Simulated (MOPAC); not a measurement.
# Si2NH4F3 (SMILES F[SiH2]N[SiH](F)F) at PM3

Aim: the vertical ionisation energy of Si2NH4F3 at PM3, from 2 runs. 

Program for the calculation: MOPAC 23.2.5.

5 further runs of the same task are left out: 5 set aside as unsound or not needed.

**1. The structure to begin with**

Si2NH4F3 has 10 atoms, charge 0, and is taken as a singlet. SMILES: `F[SiH2]N[SiH](F)F`. Geometry: optimised at PM3. This is one conformer, not always the lowest.

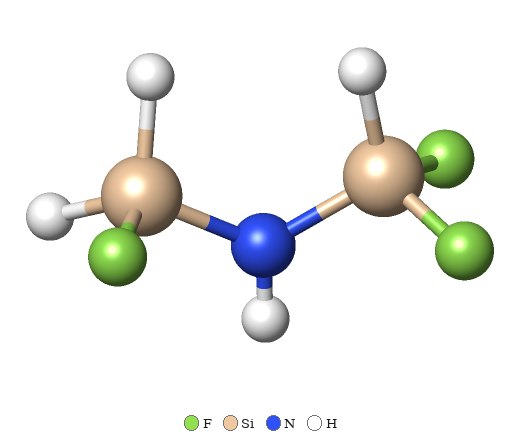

Viewed from a chosen angle; fluorine green, silicon light orange, nitrogen blue, hydrogen white.

**2. The harmonic vibrations at PM3**

File mol.mop:

```
PM3 THERMO(298,398,100) FORCE AUX(PRECISION=9) THREADS=1
F3H4NSi2 charge 0

F     -0.565257 +1    -2.430962 +1     0.570370 +1
Si    -1.067932 +1    -1.122559 +1    -0.213636 +1
N      0.343851 +1    -0.150698 +1    -0.625672 +1
Si     0.828307 +1     1.181486 +1     0.413152 +1
F      2.292436 +1     0.918499 +1     0.996096 +1
F      1.033449 +1     2.488729 +1    -0.483028 +1
H     -2.002394 +1    -0.329151 +1     0.665277 +1
H     -1.808512 +1    -1.557853 +1    -1.453046 +1
H      0.954477 +1    -0.458636 +1    -1.350169 +1
H     -0.189212 +1     1.404204 +1     1.509125 +1
```

The run is started by

```console
$ mopac mol.mop
```

mol.out:

```text
MOPAC v23.2.5
PM3 CALCULATION RESULTS

 *  PM3        - The PM3 Hamiltonian to be used
 *  FORCE      - FORCE CALCULATION SPECIFIED
 *  THREADS=1  - MULTI-THREADING NOT USED
 *  AUX        - OUTPUT AUXILIARY INFORMATION
 *  THERMO     - THERMODYNAMIC QUANTITIES TO BE CALCULATED
PM3 THERMO(298,398,100) FORCE AUX(PRECISION=9) THREADS=1
 F3H4NSi2 charge 0

   ATOM   CHEMICAL          X               Y               Z
  NUMBER   SYMBOL      (ANGSTROMS)     (ANGSTROMS)     (ANGSTROMS)

     1       F         -0.56525700  *  -2.43096200  *   0.57037000  *
     2      Si         -1.06793200  *  -1.12255900  *  -0.21363600  *
     3       N          0.34385100  *  -0.15069800  *  -0.62567200  *
[... 6 lines of this table left out ...]
    10       H         -0.18921200  *   1.40420400  *   1.50912500  *

          CARTESIAN COORDINATES

    NO.       ATOM           X           Y           Z

     1         F         -0.5653     -2.4310      0.5704
     2        Si         -1.0679     -1.1226     -0.2136
     3         N          0.3439     -0.1507     -0.6257
[... 6 lines of this table left out ...]
    10         H         -0.1892      1.4042      1.5091

           Empirical Formula: H4 N F3 Si2  =    10 atoms

      MOLECULAR POINT GROUP   :   C1

      RHF CALCULATION, NO. OF DOUBLY OCCUPIED LEVELS = 19

          HEAT OF FORMATION =    -306.572111 KCALS/MOLE

          CARTESIAN COORDINATE DERIVATIVES

   NUMBER  ATOM         X            Y            Z

     1       F      0.000390     0.000375    -0.000902
     2      Si      0.003092     0.000665     0.001577
     3       N     -0.005089     0.000306    -0.000569
[... 6 lines of this table left out ...]
    10       H     -0.000466     0.000704     0.000178

 DIPOLE           X         Y         Z       TOTAL
 POINT-CHG.     0.849    -1.724    -0.090     1.923
 HYBRID        -0.256     0.329     0.385     0.567
 SUM            0.593    -1.395     0.295     1.544

          GRADIENT NORM =   0.00755

          MOLECULAR WEIGHT =  131.20

          ROTATIONAL CONSTANTS IN CM(-1)

          A =    0.16248224   B =    0.03714563   C =    0.03235942

           PRINCIPAL MOMENTS OF INERTIA IN UNITS OF 10**(-40)*GRAM-CM**2

          A =      172.2819   B =      753.5948   C =      865.0572

          ORIENTATION OF MOLECULE IN FORCE CALCULATION

    NO.       ATOM         X         Y         Z

     1          F      -2.0127   -1.7149    0.7906
     2         Si      -0.4067   -1.7149    0.7906
     3          N       0.1443   -0.0404    0.7906
[... 6 lines of this table left out ...]
    10          H       0.5358   -0.2415   -1.8675

    FIRST DERIVATIVES WILL BE USED IN THE CALCULATION OF SECOND DERIVATIVES

          ESTIMATED TIME TO COMPLETE CALCULATION =        0.23 SECONDS

    FOR POINT-GROUP C1   THERE ARE   1 UNIQUE SYMMETRY FUNCTIONS.

 STEP:   1 TIME =     0.00 SECS, INTEGRAL =      0.00 TIME LEFT: 172799.99
 STEP:   2 TIME =     0.00 SECS, INTEGRAL =      0.01 TIME LEFT: 172799.99
 STEP:   3 TIME =     0.00 SECS, INTEGRAL =      0.01 TIME LEFT: 172799.98
 STEP:   4 TIME =     0.00 SECS, INTEGRAL =      0.02 TIME LEFT: 172799.98
 STEP:   5 TIME =     0.00 SECS, INTEGRAL =      0.02 TIME LEFT: 172799.98
 STEP:   6 TIME =     0.00 SECS, INTEGRAL =      0.02 TIME LEFT: 172799.98
 STEP:   7 TIME =     0.00 SECS, INTEGRAL =      0.02 TIME LEFT: 172799.97
 STEP:   8 TIME =     0.00 SECS, INTEGRAL =      0.03 TIME LEFT: 172799.97
 STEP:   9 TIME =     0.00 SECS, INTEGRAL =      0.03 TIME LEFT: 172799.96
 STEP:  10 TIME =     0.00 SECS, INTEGRAL =      0.04 TIME LEFT: 172799.96
 STEP:  11 TIME =     0.00 SECS, INTEGRAL =      0.04 TIME LEFT: 172799.96
 STEP:  12 TIME =     0.00 SECS, INTEGRAL =      0.04 TIME LEFT: 172799.96
 STEP:  13 TIME =     0.00 SECS, INTEGRAL =      0.04 TIME LEFT: 172799.95
 STEP:  14 TIME =     0.00 SECS, INTEGRAL =      0.05 TIME LEFT: 172799.95
 STEP:  15 TIME =     0.00 SECS, INTEGRAL =      0.05 TIME LEFT: 172799.95
 STEP:  16 TIME =     0.00 SECS, INTEGRAL =      0.05 TIME LEFT: 172799.94
 STEP:  17 TIME =     0.00 SECS, INTEGRAL =      0.05 TIME LEFT: 172799.94
 STEP:  18 TIME =     0.01 SECS, INTEGRAL =      0.06 TIME LEFT: 172799.93
 STEP:  19 TIME =     0.00 SECS, INTEGRAL =      0.06 TIME LEFT: 172799.93
 STEP:  20 TIME =     0.00 SECS, INTEGRAL =      0.07 TIME LEFT: 172799.93
 STEP:  21 TIME =     0.00 SECS, INTEGRAL =      0.07 TIME LEFT: 172799.93
 STEP:  22 TIME =     0.00 SECS, INTEGRAL =      0.07 TIME LEFT: 172799.93
 STEP:  23 TIME =     0.00 SECS, INTEGRAL =      0.07 TIME LEFT: 172799.92
 STEP:  24 TIME =     0.00 SECS, INTEGRAL =      0.08 TIME LEFT: 172799.92
 STEP:  25 TIME =     0.00 SECS, INTEGRAL =      0.08 TIME LEFT: 172799.91
 STEP:  26 TIME =     0.00 SECS, INTEGRAL =      0.08 TIME LEFT: 172799.91
 STEP:  27 TIME =     0.00 SECS, INTEGRAL =      0.09 TIME LEFT: 172799.91
 STEP:  28 TIME =     0.00 SECS, INTEGRAL =      0.09 TIME LEFT: 172799.91
 STEP:  29 TIME =     0.00 SECS, INTEGRAL =      0.09 TIME LEFT: 172799.90
 STEP:  30 TIME =     0.00 SECS, INTEGRAL =      0.09 TIME LEFT: 172799.90

(To convert to Hartree/Bohr^2, multiply by (10^(-21) x N x a0^2)/(4.184 x 627.51) =  0.0642)

           FORCE MATRIX IN MILLIDYNES/ANGSTROM

                  F  1      Si  2       N  3      Si  4       F  5       F  6
 ------------------------------------------------------------------------------
     F    1   5.781712
    Si    2   5.194118   9.632844
     N    3   0.391279   4.007844  11.896247
    Si    4   0.080921   0.350050   4.019675  11.402781
[... 5 lines of this table left out ...]
     H   10   0.010344   0.023347   0.227657   1.968516   0.281397   0.284856

[... 7 lines left out ...]
          HEAT OF FORMATION =    -306.572111 KCALS/MOLE
[... 35 lines left out ...]
           MASS-WEIGHTED COORDINATE ANALYSIS (NORMAL COORDINATES)
[... 35 lines left out ...]
 TRANSITION DIPOLE   0.2111         Si 2 -- Si 4         +15.9% (688.2%)      0.0%
[... 7 lines left out ...]
 TRANSITION DIPOLE   0.2602         Si 2 -- N  3         +14.4% (441.1%)      0.2%
[... 7 lines left out ...]
 TRANSITION DIPOLE   0.2135         N  3 -- Si 4         +20.2% (311.1%)     12.6%
[... 7 lines left out ...]
 TRANSITION DIPOLE   0.4122         N  3 -- Si 4         +16.4% (132.3%)      0.0%
[... 7 lines left out ...]
 TRANSITION DIPOLE   1.0672         Si 2 -- Si 4         +15.3% (103.9%)      0.0%
[... 7 lines left out ...]
 TRANSITION DIPOLE   0.6587         N  3 -- Si 4         +15.3% ( 73.4%)      0.3%
[... 7 lines left out ...]
 TRANSITION DIPOLE   0.5827         N  3 -- Si 4         +17.0% (113.5%)      0.1%
[... 7 lines left out ...]
 TRANSITION DIPOLE   1.5267         N  3 -- Si 4         +19.8% ( 68.4%)      1.3%
[... 7 lines left out ...]
 TRANSITION DIPOLE   0.4450         Si 2 -- H  8         +32.1% ( 89.4%)     19.5%
[... 7 lines left out ...]
 TRANSITION DIPOLE   0.4374         Si 2 -- H  7         +29.5% ( 65.5%)      6.8%
[... 7 lines left out ...]
 TRANSITION DIPOLE   0.9855         N  3 -- Si 4         +11.3% ( 41.6%)     51.8%
[... 7 lines left out ...]
 TRANSITION DIPOLE   0.3904         Si 4 -- F  6          +1.3% ( 10.9%)     20.6%
[... 5 lines left out ...]
 VIBRATION         13   13A           ATOM PAIR      ENERGY CONTRIBUTION    RADIAL
 FREQUENCY           804.36         N  3 -- Si 4         +30.3% ( 77.2%)     29.4%
 TRANSITION DIPOLE   0.1968         Si 2 -- N  3         +28.8% ( 75.3%)     32.2%
 TRAVEL (Ang.)       0.2320         Si 2 -- H  7         +17.6% ( 58.9%)      2.7%
 REDUCED MASS        1.5572         N  3 -- H  9          +9.8% ( 43.9%)     99.8%
 EFFECTIVE MASS      9.2906
 FORCE CONSTANT      0.5936

 VIBRATION         14   14A           ATOM PAIR      ENERGY CONTRIBUTION    RADIAL
 FREQUENCY           824.99         Si 2 -- H  8         +32.3% ( 69.8%)      1.3%
 TRANSITION DIPOLE   1.2518         Si 2 -- N  3         +15.9% ( 49.0%)     61.9%
 TRAVEL (Ang.)       0.3021         Si 2 -- H  7         +15.0% ( 47.6%)      4.1%
 REDUCED MASS        0.8957         N  3 -- Si 4         +12.9% ( 44.1%)     37.3%
 EFFECTIVE MASS      8.1654
 FORCE CONSTANT      0.3592

 VIBRATION         15   15A           ATOM PAIR      ENERGY CONTRIBUTION    RADIAL
 FREQUENCY           870.54         Si 2 -- H  8         +45.6% ( 57.4%)      0.0%
 TRANSITION DIPOLE   0.3631         Si 2 -- H  7         +42.8% ( 55.6%)      0.1%
 TRAVEL (Ang.)       0.3999         F  1 -- Si 2          +4.6% ( 18.2%)     99.6%
 REDUCED MASS        0.4844         Si 4 -- F  6          +2.1% ( 12.4%)     84.0%
 EFFECTIVE MASS      2.2882
 FORCE CONSTANT      0.2163

 VIBRATION         16   16A           ATOM PAIR      ENERGY CONTRIBUTION    RADIAL
 FREQUENCY           891.22         Si 4 -- F  5         +22.1% ( 63.1%)     82.0%
 TRANSITION DIPOLE   2.2804         Si 4 -- F  6         +19.5% ( 59.2%)     76.2%
 TRAVEL (Ang.)       0.1424         F  1 -- Si 2         +13.7% ( 49.6%)     91.3%
 REDUCED MASS        3.7317         Si 2 -- Si 4          +9.5% ( 41.3%)     52.0%
 EFFECTIVE MASS     20.9159
 FORCE CONSTANT      1.7463

 VIBRATION         17   17A           ATOM PAIR      ENERGY CONTRIBUTION    RADIAL
 FREQUENCY           922.85         F  1 -- Si 2         +34.9% ( 83.2%)     98.4%
 TRANSITION DIPOLE   2.0795         Si 2 -- Si 4         +11.6% ( 48.0%)     48.8%
 TRAVEL (Ang.)       0.1065         Si 2 -- N  3         +11.1% ( 47.0%)     37.6%
 REDUCED MASS        6.4434         Si 4 -- F  6         +10.7% ( 46.1%)     90.1%
 EFFECTIVE MASS     22.5658
 FORCE CONSTANT      3.2332

 VIBRATION         18   18A           ATOM PAIR      ENERGY CONTRIBUTION    RADIAL
 FREQUENCY           938.61         Si 4 -- F  5         +32.9% ( 79.6%)     88.4%
 TRANSITION DIPOLE   4.9312         Si 4 -- F  6         +28.5% ( 74.1%)     81.6%
 TRAVEL (Ang.)       0.0933         Si 4 -- H 10         +12.5% ( 49.1%)      0.0%
 REDUCED MASS        8.2520         Si 2 -- Si 4         +11.8% ( 47.7%)      1.6%
 EFFECTIVE MASS     22.7648         N  3 -- Si 4         +11.5% ( 47.1%)      1.0%
 FORCE CONSTANT      4.2834

 VIBRATION         19   19A           ATOM PAIR      ENERGY CONTRIBUTION    RADIAL
 FREQUENCY          1015.63         N  3 -- Si 4         +28.3% ( 78.3%)     87.3%
 TRANSITION DIPOLE   1.8965         Si 2 -- N  3         +26.6% ( 75.9%)     88.9%
 TRAVEL (Ang.)       0.1291         N  3 -- H  9         +26.4% ( 75.6%)      0.1%
 REDUCED MASS        3.9860         Si 2 -- Si 4          +4.4% ( 30.7%)      3.6%
 EFFECTIVE MASS     14.0414
 FORCE CONSTANT      2.4225

 VIBRATION         20   20A           ATOM PAIR      ENERGY CONTRIBUTION    RADIAL
 FREQUENCY          1199.15         N  3 -- H  9         +67.6% ( 96.0%)      0.0%
 TRANSITION DIPOLE   0.3585         N  3 -- Si 4         +14.8% ( 45.0%)     73.1%
 TRAVEL (Ang.)       0.1940         Si 2 -- N  3         +14.2% ( 44.0%)     72.1%
 REDUCED MASS        1.4942         Si 4 -- H 10          +0.7% ( 10.1%)      2.0%
 EFFECTIVE MASS      4.7697
 FORCE CONSTANT      1.2659

 VIBRATION         21   21A           ATOM PAIR      ENERGY CONTRIBUTION    RADIAL
 FREQUENCY          1948.42         Si 2 -- H  8         +70.2% ( 84.7%)     99.6%
 TRANSITION DIPOLE   0.1902         Si 2 -- H  7         +28.9% ( 54.4%)     97.4%
 TRAVEL (Ang.)       0.2426         Si 4 -- H 10          +0.3% (  5.3%)    100.0%
 REDUCED MASS        0.5878         Si 2 -- Si 4          +0.2% (  4.7%)     36.7%
 EFFECTIVE MASS      1.3657
 FORCE CONSTANT      1.3149

 VIBRATION         22   22A           ATOM PAIR      ENERGY CONTRIBUTION    RADIAL
 FREQUENCY          1965.75         Si 2 -- H  7         +60.6% ( 77.6%)     98.8%
 TRANSITION DIPOLE   0.2398         Si 2 -- H  8         +26.3% ( 51.2%)     95.3%
 TRAVEL (Ang.)       0.2759         Si 4 -- H 10         +12.5% ( 35.2%)    100.0%
 REDUCED MASS        0.4505         Si 2 -- Si 4          +0.2% (  4.3%)     12.7%
 EFFECTIVE MASS      1.2260
 FORCE CONSTANT      1.0256

 VIBRATION         23   23A           ATOM PAIR      ENERGY CONTRIBUTION    RADIAL
 FREQUENCY          1971.70         Si 4 -- H 10         +86.8% ( 93.4%)    100.0%
 TRANSITION DIPOLE   0.1338         Si 2 -- H  7         +10.2% ( 32.1%)     99.5%
 TRAVEL (Ang.)       0.2129         Si 2 -- H  8          +2.1% ( 14.5%)     90.6%
 REDUCED MASS        0.7548         Si 2 -- Si 4          +0.2% (  4.7%)      3.4%
 EFFECTIVE MASS      1.2853
 FORCE CONSTANT      1.7289

 VIBRATION         24   24A           ATOM PAIR      ENERGY CONTRIBUTION    RADIAL
 FREQUENCY          3448.76         N  3 -- H  9         +98.8% (100.0%)    100.0%
 TRANSITION DIPOLE   0.2197         Si 2 -- N  3          +0.6% (  7.7%)     23.7%
 TRAVEL (Ang.)       0.1442         N  3 -- Si 4          +0.6% (  7.7%)     24.3%
 REDUCED MASS        0.9404
 EFFECTIVE MASS      1.4002
 FORCE CONSTANT      6.5900

      SYMMETRY NUMBER FOR POINT-GROUP C1  =  1

          SYSTEM IS A GROUND STATE

 F3H4NSi2 charge 0

          MOLECULE IS NOT LINEAR

          THERE ARE 24 GENUINE VIBRATIONS IN THIS SYSTEM
          THIS THERMODYNAMICS CALCULATION IS LIMITED TO
          MOLECULES WHICH HAVE NO INTERNAL ROTATIONS

                    CALCULATED THERMODYNAMIC PROPERTIES
                                          *
   TEMP. (K)   PARTITION FUNCTION   H.O.F.    ENTHALPY  HEAT CAPACITY ENTROPY
                                   KCAL/MOL   CAL/MOLE    CAL/K/MOL  CAL/K/MOL

 298.00  VIB.     0.4666D+03                  3448.2361    21.5552    23.7836
         ROT.     0.3781D+06                   888.2803     2.9808    28.5020
         INT.     0.1764D+09                  4336.5164    24.5360    52.2857
[... 13 lines of this table left out ...]
         TOT.                     -303.350    9039.4130    34.7112   102.0990

   *: NOTE: HEATS OF FORMATION ARE RELATIVE TO THE
            ELEMENTS IN THEIR STANDARD STATE AT 298K
              (=  Standard Enthalpy of Formation).

            Hvib:  Zero-point energy is not included.
                   frequencies of less than zero cm-1 are not included.
            Hrot = (3/2)RT
            Htra = (3/2)RT + pV = (5/2)RT

            Heat capacity is Cp, not Cv

           FORCE CONSTANT IN CARTESIAN COORDINATES (Millidynes/A)

    ATOM   CHEMICAL       X               Y               Z
   NUMBER   SYMBOL  FORCE CONSTANT  FORCE CONSTANT  FORCE CONSTANT

      1       F        5.759140        0.382946        0.345358
      2      Si        6.683050        5.799712        3.733162
      3       N        1.378337        7.595223        8.343323
[... 6 lines of this table left out ...]
     10       H        0.342156        1.149423        1.412732

 *                    *
 * JOB ENDED NORMALLY *
 *                    *

 TOTAL JOB TIME:             0.11 SECONDS

 == MOPAC DONE ==
```

Run time: 0.14 s. Hardware: 1 thread of Intel Xeon Platinum 8375C at 2.90GHz (Ice Lake), shared host.

(Part 1 of 2 ends here.)
